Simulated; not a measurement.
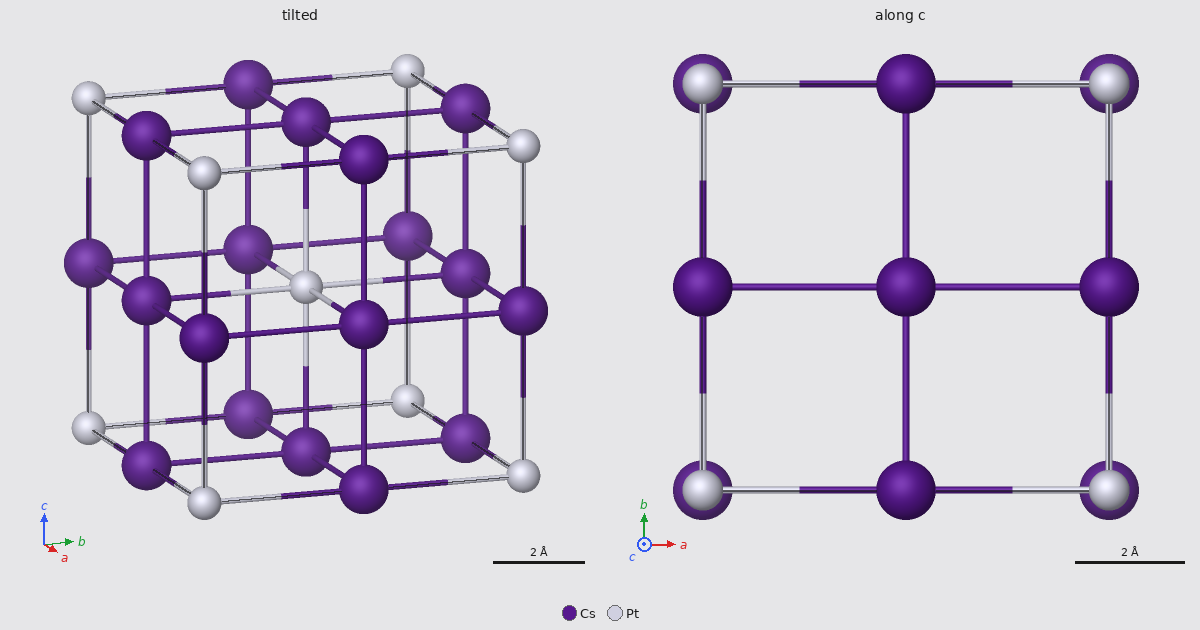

This ball-and-stick model is shown slightly off an axis and along the c axis. The edges of the conventional unit cell are marked. Cell: a = 7.51 Å, b = 7.51 Å, c = 7.51 Å, α = 90.00°, β = 90.00°, γ = 90.00°.

The initial geometry was a random cell made by a generator, so it need not be a real form of the compound. Earlier steps of the study, as a rule a relaxation of our own, may have changed the cell and positions, so they can lie some per cent off the listed ones. The program was used for an electronic-structure calculation on it.

**Summary of the structure:**

Chemical formula Cs₃Pt. Its lattice is body-centred cubic, its space group Im-3m (No. 229). Cell content 6 Cs, 2 Pt; Z = 2. Each Cs has four Cs and two Pt in an octahedral arrangement (about 3.8 Å to Cs, 3.8 Å to Pt). The neighbours of Pt are six Cs in an octahedral arrangement at about 3.8 Å. The bonds build a three-dimensional framework.

All computed values are from DFT PBE, scalar-relativistic, plane waves, PAW. Settings: plane waves up to 420 eV, k-points about 0.12 Å⁻¹ apart, Gaussian smearing of 0.1 eV, no spin polarisation.

**What does the calculation say: metal or gapped?**

A metal: bands cross the Fermi level.

**List the Bader charges.**

Cs +0.56 e; Pt -1.68 e.

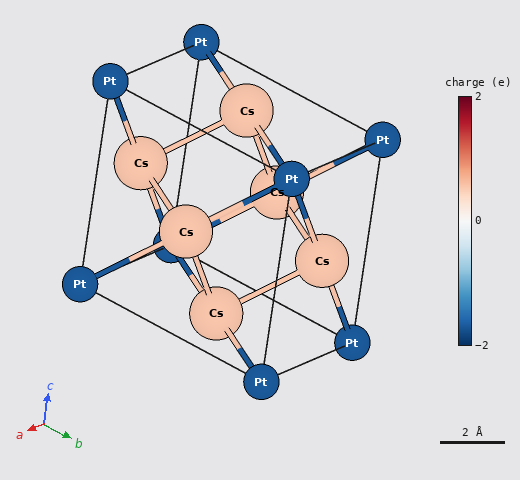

The atoms coloured by those charges. The run's cell of 4 atoms is drawn, so axes and origin can differ from the first picture.

**Is the structure relaxed at this level of theory?**

Yes. All forces vanish to within 0.01 eV/Å. The pressure is 0.0 GPa, close to zero.

Cost: the PBE single point behind this (4 atoms in its input) took 35 s of wall time on one thread of Intel Xeon 6975P-C (Granite Rapids), with a peak memory of 0.73 GiB. Launch command: `dft run input.yaml --threads 1 --pin off --max-ram 2560MiB --backend cpu --events-out ev --progress --plain --runs-dir out`. The host was shared with other jobs. The program was a development build.
